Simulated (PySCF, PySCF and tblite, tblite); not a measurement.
# C₉H₁₅+: a path driven as a shift of bonds, and NMR exchange, part 2 of 2

PySCF and tblite. Atoms count from 0. The steps go on from the part before.

## 10. Shieldings, saddle of leg 1: PBE0/pcSseg-1

The job: settings as JSON, then the geometry in Å.

```
{"job": {"kind": "nmr", "xc": "PBE0", "basis": "pcSseg-1", "pop": false}, "charge": 1, "multiplicity": 1}
C     -1.141597     2.086707    -0.137751
C     -0.606003     0.712330     0.183986
C      0.360395     0.582403     1.357239
C      1.088135    -0.071366     0.242485
C      2.358381     0.506780    -0.275063
C      0.798663    -1.537776     0.068439
C     -0.711858    -1.761611     0.072716
C     -1.505642    -1.315554    -1.121125
C     -1.511516    -0.488441     0.130056
H     -1.820381     2.387456     0.658794
H     -0.346911     2.826447    -0.198200
H     -1.690419     2.080712    -1.076480
H      0.779013     1.514980     1.719301
H      0.025404    -0.050840     2.169457
H      0.152569     0.468803    -0.687780
H      2.361066     1.594052    -0.244160
H      2.589409     0.171218    -1.283896
H      3.159373     0.160979     0.381471
H      1.249432    -1.923063    -0.849412
H      1.248872    -2.074674     0.907433
H     -1.051562    -2.634375     0.608436
H     -0.981817    -0.945386    -1.990936
H     -2.397568    -1.867851    -1.368780
H     -2.405438    -0.421930     0.733773
```

What it wrote:

```text
coarse grid: 19080 points
cycle   1  E = -351.0776875082  dE =  1.712e+00  |g| = 4.780e-01  |ddm| = 4.332e+00
cycle   2  E = -351.0602273317  dE =  1.746e-02  |g| = 5.662e-01  |ddm| = 1.114e+00
cycle   3  E = -351.1347436867  dE = -7.452e-02  |g| = 6.134e-02  |ddm| = 5.786e-01
cycle   4  E = -351.1354692826  dE = -7.256e-04  |g| = 2.912e-02  |ddm| = 8.412e-02
cycle   5  E = -351.1356811314  dE = -2.118e-04  |g| = 5.990e-03  |ddm| = 3.344e-02
cycle   6  E = -351.1356885403  dE = -7.409e-06  |g| = 2.425e-03  |ddm| = 7.696e-03
final grid: 181456 points
cycle   7  E = -351.1901555690  dE = -9.452e-05  |g| = 8.960e-03  |ddm| = 8.760e-02
cycle   8  E = -351.1901499200  dE =  5.649e-06  |g| = 1.030e-02  |ddm| = 1.790e-02
cycle   9  E = -351.1901763640  dE = -2.644e-05  |g| = 1.055e-03  |ddm| = 1.032e-02
cycle  10  E = -351.1901766136  dE = -2.497e-07  |g| = 3.001e-04  |ddm| = 1.256e-03
cycle  11  E = -351.1901766343  dE = -2.061e-08  |g| = 9.568e-05  |ddm| = 3.886e-04
cycle  12  E = -351.1901766364  dE = -2.113e-09  |g| = 2.123e-05  |ddm| = 1.314e-04
cycle  13  E = -351.1901766365  dE = -1.088e-10  |g| = 3.447e-06  |ddm| = 2.237e-05
converged SCF energy = -351.1901766365

GIAO shielding tensors (ppm)
atom      isotropic    diamagn.    paramagn.     s11        s22        s33       span
  0 C      169.444     242.703     -73.260    150.465    166.219    191.647     41.182
  1 C      128.419     261.105    -132.686     28.301    142.206    214.751    186.450
  2 C      144.262     254.784    -110.522    120.231    152.972    159.584     39.353
  3 C       46.054     264.215    -218.162    -76.016     55.384    158.793    234.809
  4 C      162.659     244.240     -81.581    149.032    152.008    186.936     37.903
  5 C      145.456     246.279    -100.823    126.507    146.048    163.814     37.307
  6 C      167.867     253.927     -86.060    120.280    168.352    214.967     94.687
  7 C      167.179     255.894     -88.715    140.682    163.636    197.218     56.536
  8 C      160.005     249.888     -89.883    122.687    149.321    208.007     85.320
  9 H       29.172      27.495       1.677     24.213     26.430     36.873     12.659
 10 H       30.454      28.727       1.726     24.793     27.932     38.636     13.843
 11 H       29.057      28.123       0.934     23.614     27.580     35.978     12.364
 12 H       29.654      33.907      -4.253     25.914     26.034     37.015     11.100
 13 H       28.895      33.150      -4.255     23.911     28.621     34.153     10.243
 14 H       34.676      37.218      -2.541     31.915     35.122     36.992      5.077
 15 H       29.771      28.889       0.882     24.478     28.041     36.794     12.316
 16 H       28.907      28.182       0.724     24.238     27.329     35.153     10.915
 17 H       28.910      26.364       2.546     24.443     25.523     36.765     12.321
 18 H       28.795      30.040      -1.245     23.930     27.583     34.871     10.941
 19 H       28.757      29.531      -0.774     24.484     25.834     35.954     11.470
 20 H       29.834      31.155      -1.321     22.799     25.741     40.963     18.164
 21 H       31.212      32.376      -1.164     25.710     30.485     37.441     11.731
 22 H       30.150      30.479      -0.329     24.148     24.969     41.333     17.185
 23 H       29.882      32.172      -2.289     23.318     26.520     39.809     16.490
```

Wall time 70 s (1 thread of Arm Neoverse N1, shared host); peak memory 1.1 GiB.

This run: HOMO -12.49 eV, LUMO -5.85 eV.

## 11. Shieldings, end: PBE0/pcSseg-1

The job: settings as JSON, then the geometry in Å.

```
{"job": {"kind": "nmr", "xc": "PBE0", "basis": "pcSseg-1", "pop": false}, "charge": 1, "multiplicity": 1}
C     -1.603731     2.102708     0.320092
C     -0.749499     0.926839    -0.124039
C      0.518585     0.823281     0.809056
C      1.377048    -0.218665     0.293982
C      2.752069     0.075483    -0.080705
C      0.824053    -1.544027     0.056351
C     -0.688291    -1.647124     0.075435
C     -1.431465    -1.356194    -1.196909
C     -1.494089    -0.384450    -0.050479
H     -1.965813     1.965821     1.335864
H     -1.046605     3.034578     0.270952
H     -2.461261     2.190439    -0.343053
H      1.020956     1.786399     0.892332
H      0.111997     0.542702     1.784831
H     -0.392671     1.114143    -1.140896
H      2.738724     0.757051    -0.939789
H      3.325604    -0.806763    -0.354528
H      3.263146     0.638095     0.703706
H      1.255171    -1.980017    -0.854789
H      1.224079    -2.179232     0.861500
H     -1.084268    -2.432490     0.703576
H     -0.857842    -1.072259    -2.066277
H     -2.306133    -1.941481    -1.429712
H     -2.418303    -0.338481     0.509941
```

What it wrote:

```text
coarse grid: 19080 points
cycle   1  E = -351.0872422767  dE =  1.563e+00  |g| = 4.758e-01  |ddm| = 4.312e+00
cycle   2  E = -351.0047028794  dE =  8.254e-02  |g| = 7.382e-01  |ddm| = 1.282e+00
cycle   3  E = -351.1448586056  dE = -1.402e-01  |g| = 1.165e-01  |ddm| = 8.138e-01
cycle   4  E = -351.1481818621  dE = -3.323e-03  |g| = 3.355e-02  |ddm| = 1.357e-01
cycle   5  E = -351.1484639954  dE = -2.821e-04  |g| = 6.935e-03  |ddm| = 3.290e-02
cycle   6  E = -351.1484740850  dE = -1.009e-05  |g| = 3.137e-03  |ddm| = 8.694e-03
cycle   7  E = -351.1484766166  dE = -2.532e-06  |g| = 6.229e-04  |ddm| = 3.913e-03
final grid: 181456 points
cycle   8  E = -351.2044105520  dE = -7.194e-05  |g| = 9.808e-03  |ddm| = 4.960e-02
cycle   9  E = -351.2044034127  dE =  7.139e-06  |g| = 1.128e-02  |ddm| = 2.010e-02
cycle  10  E = -351.2044360269  dE = -3.261e-05  |g| = 1.135e-03  |ddm| = 1.165e-02
cycle  11  E = -351.2044363285  dE = -3.017e-07  |g| = 2.982e-04  |ddm| = 1.467e-03
cycle  12  E = -351.2044363493  dE = -2.081e-08  |g| = 8.424e-05  |ddm| = 3.546e-04
cycle  13  E = -351.2044363510  dE = -1.613e-09  |g| = 2.999e-05  |ddm| = 1.217e-04
cycle  14  E = -351.2044363512  dE = -2.202e-10  |g| = 5.248e-06  |ddm| = 3.144e-05
converged SCF energy = -351.2044363512

GIAO shielding tensors (ppm)
atom      isotropic    diamagn.    paramagn.     s11        s22        s33       span
  0 C      158.336     244.658     -86.322    135.990    154.450    184.567     48.577
  1 C      120.707     249.819    -129.112     70.549    132.220    159.351     88.802
  2 C      114.280     253.680    -139.400     69.111    115.399    158.328     89.217
  3 C     -171.277     265.240    -436.517   -377.448   -296.730    160.346    537.794
  4 C      138.875     248.130    -109.254    102.905    146.378    167.344     64.439
  5 C      121.007     251.566    -130.559     83.219    122.137    157.664     74.446
  6 C      154.940     253.907     -98.967    121.618    153.597    189.605     67.987
  7 C      153.376     255.649    -102.273    123.811    159.619    176.697     52.887
  8 C      155.904     252.745     -96.841    126.219    147.519    193.976     67.757
  9 H       29.754      29.511       0.243     26.227     28.133     34.902      8.676
 10 H       30.076      28.506       1.570     25.335     27.460     37.433     12.097
 11 H       29.403      27.923       1.481     24.722     27.182     36.306     11.584
 12 H       28.014      33.840      -5.826     23.990     27.653     32.399      8.409
 13 H       27.861      32.596      -4.735     24.694     26.160     32.729      8.035
 14 H       29.385      33.929      -4.545     26.921     28.601     32.632      5.711
 15 H       27.910      27.926      -0.017     25.177     26.540     32.013      6.836
 16 H       27.762      27.477       0.285     23.911     27.977     31.399      7.488
 17 H       27.663      26.561       1.102     23.485     26.827     32.676      9.192
 18 H       27.290      29.995      -2.705     22.070     27.424     32.375     10.306
 19 H       27.617      28.409      -0.792     22.265     26.961     33.627     11.362
 20 H       29.212      31.547      -2.334     22.817     26.653     38.168     15.351
 21 H       31.080      32.604      -1.525     26.142     30.211     36.886     10.744
 22 H       29.883      31.014      -1.130     24.521     25.308     39.821     15.300
 23 H       29.608      33.275      -3.667     22.961     28.652     37.210     14.249
```

Wall time 70 s (1 thread of Arm Neoverse N1, shared host); peak memory 1.1 GiB.

Key values: HOMO -12.32 eV, LUMO -7.96 eV.

## 12. Barriers, rates and exchange

The job: settings as JSON, then the geometry in Å.

```
{"job": {"smiles": "C[C+]1C[C@@H](C)C[C@@H]2C[C@H]12", "charge": 1, "mult": 1, "motion": "shift", "what": "hydride transfer across a cation", "atoms": [14, 3, 1], "drives": [{"terms": [["d", [14, 3], 1], ["d", [14, 1], -1]], "neg": true, "n": 14}], "study": "path", "level": {"kind": "nmr", "xc": "PBE0", "basis": "pcSseg-1"}, "fields": [90, 270, 600], "first": 1, "seed": 750, "kind": "path"}, "charge": 1, "multiplicity": 1}
C     -1.740661     1.885910     0.969115
C     -1.003603     0.850984     0.228950
C      0.429686     1.058864     0.006067
C      1.278137    -0.163274    -0.391819
C      2.719279     0.043349     0.066114
C      0.683349    -1.430540     0.226494
C     -0.759051    -1.624450    -0.137173
C     -1.309454    -1.147116    -1.396383
C     -1.661798    -0.328654    -0.129015
H     -1.846803     1.570131     2.011593
H     -1.222679     2.841802     0.969588
H     -2.754160     2.005721     0.588138
H      0.539097     1.833133    -0.763491
H      0.840642     1.524679     0.911407
H      1.288848    -0.271063    -1.478556
H      3.134071     0.949284    -0.367553
H      3.338021    -0.791881    -0.248871
H      2.778568     0.118553     1.149332
H      1.243894    -2.298786    -0.126890
H      0.784596    -1.400332     1.314422
H     -1.247183    -2.458120     0.353400
H     -0.676396    -0.661764    -2.121002
H     -2.160436    -1.652894    -1.827518
H     -2.687699    -0.433773     0.201209
```

What it wrote:

```text
stationary points (kcal/mol above the start)
  n  kind          group   xTB      DFT    lowest mode
  0  minimum      C1       0.00     0.00      61.0
  1  saddle       C1      20.24    24.49    -307.3
  2  minimum      C1      11.21    15.86      48.9

GFN2-xTB energies: T/K, barrier G, reaction G (kcal/mol), k forward, k back (1/s)
 150.00    19.52    10.43   1.14e-16      0.178
 200.00    19.63    10.42   1.47e-09        360
 250.00    19.76    10.42    2.8e-05   3.61e+04
 298.15    19.88    10.43     0.0165   7.27e+05
 350.00    20.03    10.44       2.28   7.47e+06
 400.00    20.17    10.45       79.3   4.04e+07
 500.00    20.48    10.47   1.17e+04   4.41e+08

PBE0/pcSseg-1 + D3(BJ) energies: T/K, barrier G, reaction G (kcal/mol), k forward, k back (1/s)
 150.00    23.77    15.07   7.39e-23      0.677
 200.00    23.88    15.07   3.35e-14        978
 250.00    24.00    15.07   5.41e-09   8.04e+04
 298.15    24.13    15.07   1.27e-05   1.42e+06
 350.00    24.28    15.08    0.00507   1.32e+07
 400.00    24.42    15.09      0.379   6.66e+07
 500.00    24.72    15.12        163   6.58e+08
```

Barriers by level (kcal/mol; entropies in cal/(mol K)). Zero-point and thermal terms come from xTB in every row. ΔG‡ leaves symmetry out; the rate counts one path; effective ΔG‡, where given, is the barrier that would give that rate by Eyring's equation alone:

| level | ΔE‡ | with zero-point | ΔH‡ | ΔS‡ | ΔG‡ (298 K) | ΔE of reaction | k at 298 K (1/s) | effective ΔG‡ |
| --- | --- | --- | --- | --- | --- | --- | --- | --- |
| GFN2-xTB | 20.24 | 19.27 | 18.76 | -3.8 | 19.88 | 11.21 | 0.017 | 19.88 |
| PBE0/pcSseg-1 + D3(BJ) | 24.49 | 23.52 | 23.01 | -3.8 | 24.13 | 15.86 | 1.3e-05 | 24.13 |

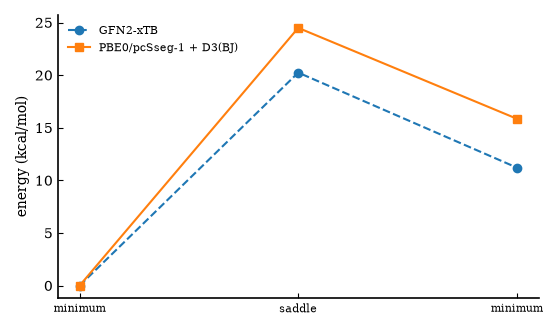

The xTB stationary points, at both levels.

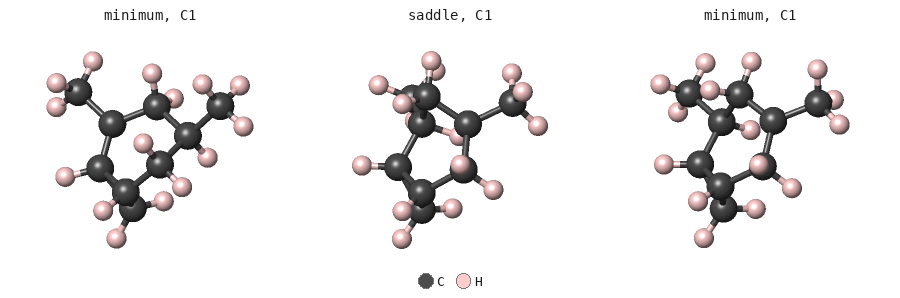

The stationary points in order.

Sites that the driver pairs across this motion, and where their lines would merge (no couplings; faster rotations or exchange between molecules can average them sooner):

| nucleus | sites: shielding (ppm) | proton frequency (MHz) | spread (Hz) | coalescence (K) | lines at 298 K |
| --- | --- | --- | --- | --- | --- |
| 13C | C3: 152.2; C3 (end): -171.3 | 600 | 48814 | not given | – |
| 13C | C1: -116.8; C1 (end): 120.7 | 600 | 35844 | not given | – |
| 13C | C6: 110.8; C6 (end): 154.9 | 600 | 6656 | not given | – |
| 13C | C8: 120.8; C8 (end): 155.9 | 600 | 5295 | not given | – |
| 13C | C5: 152.7; C5 (end): 121.0 | 600 | 4782 | not given | – |
| 13C | C4: 164.2; C4 (end): 138.9 | 600 | 3827 | not given | – |
| 13C | C7: 133.1; C7 (end): 153.4 | 600 | 3054 | not given | – |
| 13C | C0: 144.2; C0 (end): 158.3 | 600 | 2134 | not given | – |

A dash: the driver gave no coalescence for this row (it judged the minor form too scarce).

Rows that set an atom against itself at the end compare its shielding in the two forms.

## 13. Summary of results

What follows sums up all 2 parts.

| quantity | value |
| --- | --- |
| barrier (PBE0/pcSseg-1 + D3(BJ)) | ΔE‡ 24.5, ΔG‡(298 K) 24.1 kcal/mol |
| barrier (GFN2-xTB) | ΔE‡ 20.2 kcal/mol |
| rate at 298 K | 1.3e-05 s⁻¹ |
| end of the path | 15.9 kcal/mol from the start |

What this shows: DFT puts the top 24.5 kcal/mol above the start (xTB: 20.2); the rate from the DFT barrier is 1.3e-05 s⁻¹ at 298 K. An error of 1.4 kcal/mol changes that rate tenfold. It was not proven that each saddle links the two ends.
